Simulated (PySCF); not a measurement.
# Core-level calculation of C₄H₁₀F₃O₂P

C₄H₁₀F₃O₂P, computed with delta-SCF UKS SCAN, pcX-2 on the ionised atom, pcseg-1 elsewhere, spin-free X2C (PySCF 2.14.0).

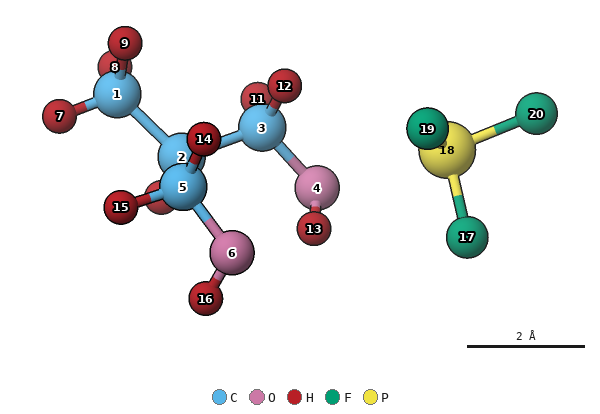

*The structure (ball-and-stick view, seen at a tilt; atoms are numbered from 1 in the order of the input).*

## The input
```
{"job": {"kind": "xps", "holes": 2}, "charge": 0, "multiplicity": 1, "parts": [{"atoms": "0-15", "charge": 0, "multiplicity": 1}, {"atoms": "16-19", "charge": 0, "multiplicity": 1}]}
C     -0.513700     1.943035    -0.945894
C      0.298512     0.636629    -0.800123
C     -0.469291    -0.483853    -0.089774
O      0.354537    -1.541447     0.415492
C      0.747557     0.200694    -2.164689
O      1.667831    -0.877952    -2.140235
H      0.062647     2.772981    -1.314359
H     -0.922357     2.294363     0.016851
H     -1.420666     1.847000    -1.641912
H      1.082882     0.984525    -0.100352
H     -0.891301    -0.094744     0.863119
H     -1.275872    -0.854493    -0.734781
H      1.026227    -1.775580    -0.210895
H     -0.151819    -0.110779    -2.779910
H      1.305888     1.072543    -2.725035
H      2.542488    -0.549624    -1.922548
F      0.618467    -4.293071     0.463339
P     -0.756095    -3.539766     0.846723
F     -1.097491    -3.465288    -0.721509
F     -1.693657    -4.884238     1.093410
```

The first line tells a small driver script what to run in PySCF; the rest is the geometry in Å.

Launched with:
```bash
OMP_NUM_THREADS=1 python <driver script> task.json out
```

## What the program printed
```
ground state, core basis on atom 3 (O), 225 functions
  cycle   1  E = -950.46530999  |g| = 1.16e+00
  cycle   2  E = -949.93828703  |g| = 2.07e+00
  cycle   3  E = -950.69984844  |g| = 1.61e-01
  cycle   4  E = -950.70458136  |g| = 7.68e-02
  cycle   5  E = -950.70581840  |g| = 2.17e-02
  cycle   6  E = -950.70588048  |g| = 1.19e-02
  cycle   7  E = -950.70590464  |g| = 2.79e-03
  cycle   8  E = -950.70590573  |g| = 1.41e-03
  cycle   9  E = -950.70590599  |g| = 3.07e-04
  E(ground) = -950.73312975 Eh
hole in O 1s of atom 3
  cycle   1  E = -930.07238760  |g| = 2.23e+00
  cycle   2  E = -929.06196697  |g| = 2.47e+00
  cycle   3  E = -930.72656087  |g| = 6.58e-01
  cycle   4  E = -930.80733433  |g| = 4.90e-01
  cycle   5  E = -930.88915320  |g| = 1.45e-01
  cycle   6  E = -930.89521067  |g| = 6.09e-02
  cycle   7  E = -930.89647574  |g| = 1.60e-02
  cycle   8  E = -930.89656019  |g| = 6.72e-03
  cycle   9  E = -930.89658008  |g| = 1.25e-03
  cycle  10  E = -930.89658039  |g| = 6.80e-04
  cycle  11  E = -930.89658029  |g| = 4.89e-04
  E(ion) = -930.92455604 Eh   <S^2> = 0.7622   hole on atom = 1.000   binding energy = 539.019 eV
ground state, core basis on atom 17 (P), 236 functions
  cycle   1  E = -950.82119242  |g| = 3.50e-01
  cycle   2  E = -950.82056430  |g| = 9.72e-02
  cycle   3  E = -950.81869549  |g| = 1.36e-01
  cycle   4  E = -950.82205903  |g| = 1.73e-02
  cycle   5  E = -950.82210329  |g| = 4.26e-03
  cycle   6  E = -950.82210546  |g| = 8.42e-04
  cycle   7  E = -950.82210524  |g| = 2.81e-04
  E(ground) = -950.81839771 Eh
hole in P 2p of atom 17
  cycle   1  E = -945.29792583  |g| = 1.38e+00
  cycle   2  E = -939.94493900  |g| = 2.64e+00
  cycle   3  E = -945.10594110  |g| = 1.07e+00
  cycle   4  E = -945.59147047  |g| = 2.85e-01
  cycle   5  E = -945.61716202  |g| = 2.85e-01
  cycle   6  E = -945.64430763  |g| = 1.12e-01
  cycle   7  E = -945.64908260  |g| = 3.38e-02
  cycle   8  E = -945.64939282  |g| = 2.09e-02
  cycle   9  E = -945.64954041  |g| = 6.70e-03
  cycle  10  E = -945.64955271  |g| = 3.18e-03
  cycle  11  E = -945.64955616  |g| = 1.01e-03
  cycle  12  E = -945.64955551  |g| = 3.30e-04
  E(ion) = -945.65998628 Eh   <S^2> = 0.7528   hole on atom = 1.002   binding energy = 140.368 eV
  2p3/2 = 140.218 eV   2p1/2 = 141.127 eV
```

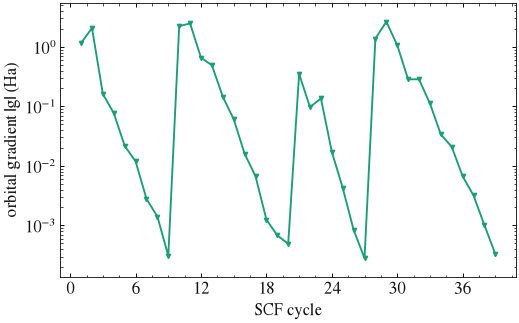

*Convergence of the self-consistent field: orbital gradient |g| against the SCF cycle.*

All cycles printed in the log are drawn one after another.

## Summary

- outcome: converged
- hardware: 1 CPU thread, shared host
- wall time: 51 s
- peak memory: 0.65 GiB

Hardware used: one thread of Arm Neoverse V2. The machine was shared with other jobs.
